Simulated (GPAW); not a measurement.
# Collinear magnetic orders of Fe2 V8 Fe2 110 with GPAW

Wanted: the moments of Fe2 V8 Fe2 110 and the energy of each order that was tried.

Method: PBE; plane waves with GPAW's PAW setups, scalar-relativistic, in GPAW 26.7.0.

## 1. The structure

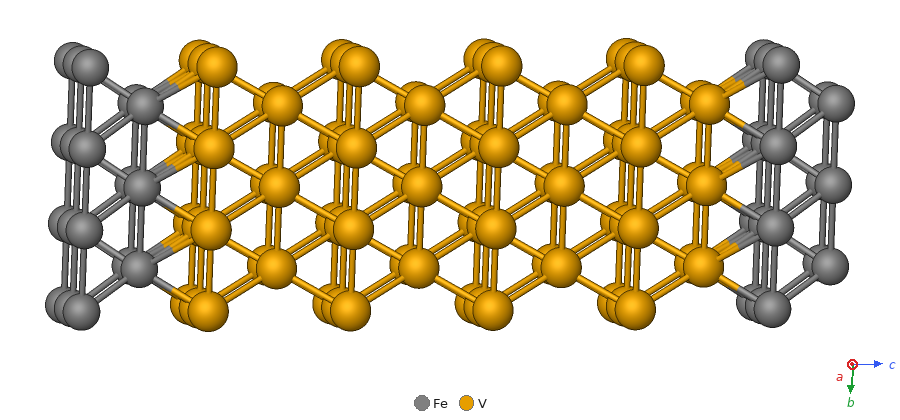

The cell as given, from the side, with the c axis across the page (iron grey, vanadium orange). 2×3×1 cells are drawn. Some periodic images of atoms are drawn too.

The cell holds 12 atoms: 4 Fe and 8 V. Its edges and angles: a = 2.619 Å, b = 2.619 Å, c = 34.585 Å, α = 90.0°, β = 90.0°, γ = 109.5°. ideal sites on the substrate's mesh, layer spacings from atomic volumes, unrelaxed, 12 A of vacuum. Vacuum lies along c.

## 2. Order 1, typed as ferro ++++

Parallel moments need no larger cell; this start tests for a ferromagnetic state only.

order1.py

```python
import json
import numpy as np
from ase import Atoms
from ase.parallel import paropen, parprint
from gpaw import GPAW

atoms = Atoms(['Fe', 'Fe', 'V', 'V', 'V', 'V', 'V', 'V', 'V', 'V', 'Fe', 'Fe'],
    cell=[[1.512, -2.138291, 0.0],
         [1.512, 2.138291, 0.0],
         [0.0, 0.0, 34.585164]],
    scaled_positions=[[0.0, 0.0, 0.173485],
         [0.5, 0.5, 0.22625],
         [0.0, 0.0, 0.283553],
         [0.5, 0.5, 0.345395],
         [0.0, 0.0, 0.407237],
         [0.5, 0.5, 0.469079],
         [0.0, 0.0, 0.530921],
         [0.5, 0.5, 0.592763],
         [0.0, 0.0, 0.654605],
         [0.5, 0.5, 0.716447],
         [0.0, 0.0, 0.77375],
         [0.5, 0.5, 0.826515]],
    pbc=True,
    magmoms=[2.6, 2.6, 0.0, 0.0, 0.0, 0.0, 0.0, 0.0, 0.0, 0.0, 2.6, 2.6])
atoms.calc = GPAW(mode={'name': 'pw', 'ecut': 450},
    xc='PBE',
    kpts={'size': (20, 20, 1), 'gamma': True},
    occupations={'name': 'fermi-dirac', 'width': 0.05},
    convergence={'density': 1e-05, 'energy': 1e-05},
    maxiter=200,
    mixer={'name': 'pulay', 'beta': 0.03, 'nmaxold': 8, 'weight': 100},
    symmetry={'tolerance': 1e-4},
    txt='order1.txt')
e = atoms.get_potential_energy(force_consistent=True)
res = {'free_energy': e, 'energy_sigma0': atoms.get_potential_energy(), 'fermi_energy': atoms.calc.get_fermi_level()}
res['moments'] = atoms.get_magnetic_moments().tolist()
res['total'] = atoms.get_magnetic_moment()
parprint('site moments (muB):', np.round(res['moments'], 3))
parprint(f"total moment: {res['total']:.3f} muB")
parprint(f'free energy: {e:.6f} eV')
atoms.calc.write('order1.gpw')
with paropen('results.json', 'w') as f:
    json.dump(res, f)
```

Run with:

```sh
OMP_NUM_THREADS=1 mpirun -n 8 gpaw python order1.py > order1.log
```

Numbers of over 12 decimals in the logs are rounded to 6 here.

What it wrote:

```text
site moments (muB): [ 2.721  2.084 -0.364 -0.053 -0.005 -0.01  -0.01  -0.005 -0.053 -0.364
  2.084  2.721]
total moment: 8.702 muB
free energy: -102.251785 eV

--- order1.txt ---
Input parameters:
  mode=PW(ecut=450),
  convergence={'density': 1e-05, 'energy': 1e-05},
  kpts=MonkhorstPack(size=(20, 20, 1), gamma=True),
  maxiter=200,
  mixer=Pulay(name='pulay', nmaxold=8, beta=0.03, weight=100, sigma=0.015, g_ss=None),
  occupations=Occupations(name='fermi-dirac', width=0.05),
  symmetry=Symmetry(tolerance=0.0001),
  xc=XC(name='PBE')

Diagonalizing LCAO Hamiltonian
Converting LCAO to pw mode

           Fe

       Fe

           V

       V

           V

       V

           V

       V

           V

       V

           Fe

       Fe

Atoms  # Å, Bohr magnetons
|    | symbol |        x |        y |         z |    initial magnetic moments |
|----|--------|----------|----------|-----------|-----------------------------|
|  0 |     Fe | 0.000000 | 0.000000 |  6.000007 | ( 0.0000,  0.0000,  2.6000) |
|  1 |     Fe | 1.512000 | 0.000000 |  7.824893 | ( 0.0000,  0.0000,  2.6000) |
|  2 |      V | 0.000000 | 0.000000 |  9.806727 | ( 0.0000,  0.0000,  0.0000) |
|  3 |      V | 1.512000 | 0.000000 | 11.945543 | ( 0.0000,  0.0000,  0.0000) |
|  4 |      V | 0.000000 | 0.000000 | 14.084358 | ( 0.0000,  0.0000,  0.0000) |
|  5 |      V | 1.512000 | 0.000000 | 16.223174 | ( 0.0000,  0.0000,  0.0000) |
|  6 |      V | 0.000000 | 0.000000 | 18.361990 | ( 0.0000,  0.0000,  0.0000) |
|  7 |      V | 1.512000 | 0.000000 | 20.500806 | ( 0.0000,  0.0000,  0.0000) |
|  8 |      V | 0.000000 | 0.000000 | 22.639621 | ( 0.0000,  0.0000,  0.0000) |
|  9 |      V | 1.512000 | 0.000000 | 24.778437 | ( 0.0000,  0.0000,  0.0000) |
| 10 |     Fe | 0.000000 | 0.000000 | 26.760271 | ( 0.0000,  0.0000,  2.6000) |
| 11 |     Fe | 1.512000 | 0.000000 | 28.585157 | ( 0.0000,  0.0000,  2.6000) |

Unit cell  # Å
| periodic |        x |         y |         z |   lengths |     angles |
|----------|----------|-----------|-----------|-----------|------------|
|      yes | 1.512000 | -2.138291 |  0.000000 |  2.618861 |  90.000000 |
|      yes | 1.512000 |  2.138291 |  0.000000 |  2.618861 |  90.000000 |
|      yes | 0.000000 |  0.000000 | 34.585164 | 34.585164 | 109.471223 |

Number of symmetries: 4

BZ-sampling:
  Number of BZ points: 400
  Number of IBZ points: 111

  Monkhorst-Pack size: [20, 20, 1]
  Monkhorst-Pack shift: [0.025, 0.025, 0.0]

K-points  # in reciprocal-cell coordinates
|     |                                coordinates |     weight |
|-----|--------------------------------------------|------------|
|   0 | ( -0.00000000,  -0.00000000,   0.00000000) | 0.00250000 |
|   1 | (  0.05000000,  -0.05000000,   0.00000000) | 0.00500000 |
|   2 | (  0.05000000,  -0.00000000,   0.00000000) | 0.01000000 |
|   3 | (  0.05000000,   0.05000000,   0.00000000) | 0.00500000 |
|   4 | (  0.10000000,  -0.10000000,   0.00000000) | 0.00500000 |
|   5 | (  0.10000000,  -0.05000000,   0.00000000) | 0.01000000 |
|   6 | (  0.10000000,  -0.00000000,   0.00000000) | 0.01000000 |
|   7 | (  0.10000000,   0.05000000,   0.00000000) | 0.01000000 |
|   8 | (  0.10000000,   0.10000000,   0.00000000) | 0.00500000 |
|   9 | (  0.15000000,  -0.15000000,   0.00000000) | 0.00500000 |
| ... |                                            |            |
| 110 | (  0.50000000,   0.50000000,   0.00000000) | 0.00250000 |

Plane wave coefficients: 4941
Cutoff: 450.000000 eV

Spin-components: 2 (collinear spins)
Bands:           92
Projectors:      72
Spin-degeneracy: 1
Datatype:        complex128

Parallelization:
  kpt:    8
  domain: 1
  band:   1

Density:
  Valence electrons: 136.0
  Components: 2
  Grid points: [ 14  14 175]
  Charge: 0.0  # |e|

Potential:
  Grid points: [ 14  14 175]

species:
  Fe:
    name:    Iron
    Z:       26.0
    valence: 8
    core:    18
    charge:  0.0  # [|e|]
    compensation charges:
      type: gauss
      rc: 0.33  # [Å]
      lmax: 2
    cutoffs:
      filter: 2.06  # [Å]
      core: 2.67  # [Å]
    projectors
    | kind |    occ | energy [eV] | rcut [Å] |
    |------|--------|-------------|----------|
    |   4s |  2.000 |      -5.291 |    1.164 |
    |   4p |  0.000 |      -1.326 |    1.058 |
    |   3d |  6.000 |      -7.505 |    1.058 |
    |    s |        |      21.920 |    1.164 |
    |    p |        |      25.885 |    1.058 |
    |    d |        |      19.706 |    1.058 |

    Using partial waves for Fe as LCAO basis

  V:
    name:    Vanadium
    Z:       23.0
    valence: 13
    core:    10
    charge:  0.0  # [|e|]
    compensation charges:
      type: gauss
      rc: 0.37  # [Å]
      lmax: 2
    cutoffs:
      filter: 2.14  # [Å]
      core: 0.96  # [Å]
    projectors
    | kind |    occ | energy [eV] | rcut [Å] |
    |------|--------|-------------|----------|
    |   3s |  2.000 |     -70.222 |    1.254 |
    |   4s |  2.000 |      -4.702 |    1.254 |
    |   3p |  6.000 |     -44.043 |    1.281 |
    |   4p |  0.000 |      -1.444 |    1.281 |
    |   3d |  3.000 |      -5.164 |    1.169 |
    |    d |        |      22.047 |    1.169 |

    Using partial waves for V as LCAO basis

Reference energy: -345041.782897  # eV

eigensolver:
  PPCG
  Converge bands: occupied
  niter=2

density mixing:
  Pulay-Mixer
  Linear mixing parameters: 0.03
  Old densities: 8
  Fourier metric: weight=100, sigma=0.015

occupation numbers:
  Fermi-Dirac:
    width: 0.0500  # eV

poisson solver:
  ecut: 3600.000000  # eV

xc functional:
  name: PBE with 2 nearest neighbor stencil

convergence criteria:
- Maximum integral of absolute [dens]ity change: 1e-05 electrons / valence electron
- Maximum [total energy] change in last 3 cyles: 1e-05 eV / valence electron
- Maximum integral of absolute [eigenst]ate change: 4e-08 eV^2 / valence electron
maximum number of iterations: 200

SCF iterations
|iter     |      energy | eigst |  dens |  magmom |
|---------|-------------|-------|-------|---------|
|iter:   1|       0s | -134.420893 | +0.74 |       | +10.4277|
|iter:   2|      13s | -750.841241 | +2.40 | -0.60 | +10.2879|
|iter:   3|      26s | -243.338350 | +1.45 | -0.32 | +10.1701|
|iter:   4|      38s | -133.027386 | +1.19 | -0.40 | +10.0799|
|iter:   5|      51s | -117.878292 | +0.71 | -0.57 | +10.0473|
|iter:   6|      64s | -115.789493 | +0.51 | -0.76 | +10.0566|
|iter:   7|      77s | -122.895822 | -0.30 | -0.73 | +10.0427|
|iter:   8|      90s | -132.550920 | -1.00 | -0.65 | +10.0809|
|iter:   9|     102s | -174.723219 | -0.54 | -0.60 | +10.1594|
|iter:  10|     115s | -106.052802 | -0.13 | -0.51 |  +9.8419|
[... 80 iterations left out ...]
|iter:  91|    1120s | -102.178398c| -7.67c| -4.52 |  +8.7006|
|iter:  92|    1126s | -102.178399c| -7.74c| -4.51 |  +8.7003|
|iter:  93|    1133s | -102.178400c| -7.64c| -4.58 |  +8.6996|
|iter:  94|    1140s | -102.178400c| -7.67c| -4.58 |  +8.6994|
|iter:  95|    1146s | -102.178400c| -7.77c| -4.59 |  +8.6994|
|iter:  96|    1152s | -102.178400c| -7.82c| -4.63 |  +8.6996|
|iter:  97|    1158s | -102.178398c| -7.64c| -4.65 |  +8.7011|
|iter:  98|    1164s | -102.178397c| -7.74c| -4.85 |  +8.7019|
|iter:  99|    1170s | -102.178397c| -7.71c| -4.99 |  +8.7023|
|iter: 100|    1177s | -102.178397c| -7.98c| -5.09c|  +8.7025|

Converged in 100 steps
Energy contributions relative to reference atoms: (reference = -345041.782897)

Energy contributions:
  Kinetic:          -0.494015
  Coulomb:          -4.275433
  Zero:              1.735207
  External:          0.000000
  Xc:              -99.070768
  Entropy:          -0.146777
  Spinorbit:         0.000000
  ----------------------------
  Free energy:    -102.251785
  Extrapolated:   -102.178397

dipole moment: (-44.056249, -0.000000, -0.000681)  # |e|*Ang

Total magnetic moment: (0.000000, 0.000000, 8.702469)

Local magnetic moments
|        x |        y |         z |
|----------|----------|-----------|
| 0.000000 | 0.000000 |  2.720611 |  # Fe   0
| 0.000000 | 0.000000 |  2.084477 |  # Fe   1
| 0.000000 | 0.000000 | -0.363670 |  # V    2
| 0.000000 | 0.000000 | -0.052531 |  # V    3
| 0.000000 | 0.000000 | -0.005306 |  # V    4
| 0.000000 | 0.000000 | -0.010244 |  # V    5
| 0.000000 | 0.000000 | -0.010257 |  # V    6
| 0.000000 | 0.000000 | -0.005303 |  # V    7
| 0.000000 | 0.000000 | -0.052523 |  # V    8
| 0.000000 | 0.000000 | -0.363671 |  # V    9
| 0.000000 | 0.000000 |  2.084475 |  # Fe  10
| 0.000000 | 0.000000 |  2.720614 |  # Fe  11

Fermi level: 5.373
Eigenvalues  # (at kpt = [-0.000, -0.000, 0.000])
| band index |      eig [eV] | occ [0-1] |      eig [eV] | occ [0-1] |
|------------|---------------|-----------|---------------|-----------|
|          0 |       -58.384 |     1.000 |       -58.674 |     1.000 |
|        ... |               |           |               |           |
|         57 |         4.120 |     1.000 |         5.282 |     0.862 |
|         58 |         4.170 |     1.000 |         5.329 |     0.709 |
|         59 |         4.170 |     1.000 |         5.340 |     0.658 |
|         60 |         4.362 |     1.000 |         5.383 |     0.448 |
|         61 |         4.491 |     1.000 |         5.421 |     0.279 |
|         62 |         4.494 |     1.000 |         5.490 |     0.088 |
|         63 |         4.496 |     1.000 |         5.562 |     0.022 |
|         64 |         4.689 |     1.000 |         5.651 |     0.004 |
|         65 |         4.817 |     1.000 |         5.714 |     0.001 |
|         66 |         4.817 |     1.000 |         5.748 |     0.001 |
|         67 |         4.919 |     1.000 |         5.769 |     0.000 |
|         68 |         5.171 |     0.983 |         5.852 |     0.000 |
|         69 |         5.418 |     0.289 |         6.055 |     0.000 |
|         70 |         5.440 |     0.208 |         6.279 |     0.000 |
|         71 |         5.478 |     0.110 |         6.345 |     0.000 |
|        ... |               |           |               |           |
|         91 |         7.796 |     0.000 |         7.642 |     0.000 |

No gap
No difference between direct/indirect transitions
```

Elapsed: 20 min, on 8 MPI ranks of Intel Xeon 6975P-C (Granite Rapids), shared host; peak memory 3.8 GiB; 2.7 h of CPU time.

Spin moment in the augmentation sphere by atom:

| atom | spin moment in the augmentation sphere (μB) |
| --- | --- |
| Fe1 | 2.72 |
| Fe2 | 2.08 |
| V3 | -0.36 |
| V4 | -0.05 |
| V5 | -0.01 |
| V6 | -0.01 |
| V7 | -0.01 |
| V8 | -0.01 |
| V9 | -0.05 |
| V10 | -0.36 |
| Fe11 | 2.08 |
| Fe12 | 2.72 |

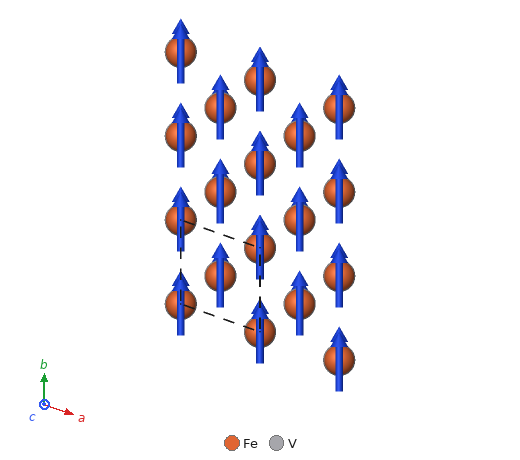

Spin moment in the augmentation sphere as arrows, the longest 2.72 μB. Up and down stand for the sign. Arrows give size and sign along the axis of quantisation, drawn up and down the page. Each arrow also spans its atom, so small moments look longer than they are. The two directions have two colours. 2×3×1 cells are drawn. Some periodic images of atoms are drawn too.

Read from the output:

| Item | Value |
| --- | --- |
| magnetization | 8.702 μB |
| final state | ferrimagnetic |

After 100 cycles the largest moment stands at 2.72 μB.

(Part 1 of 2 ends here.)

[Logs and program files are shortened in this print: banners, set-up blocks, solver, clock and traceback lines can be left out without a mark of their own.]

[Logs are printed without paths, hosts, clocks, repeated set-up lines and the standing remarks that a program may print on its own settings, such as how far it seeks lower states.]

[Hosts, paths, dates, database ids (printed as entryN), source tags and the programs' standing remarks are cut or masked in the printed files.]

[Where a cell is said to come from a database of computed structures, the database is the Materials Project.]
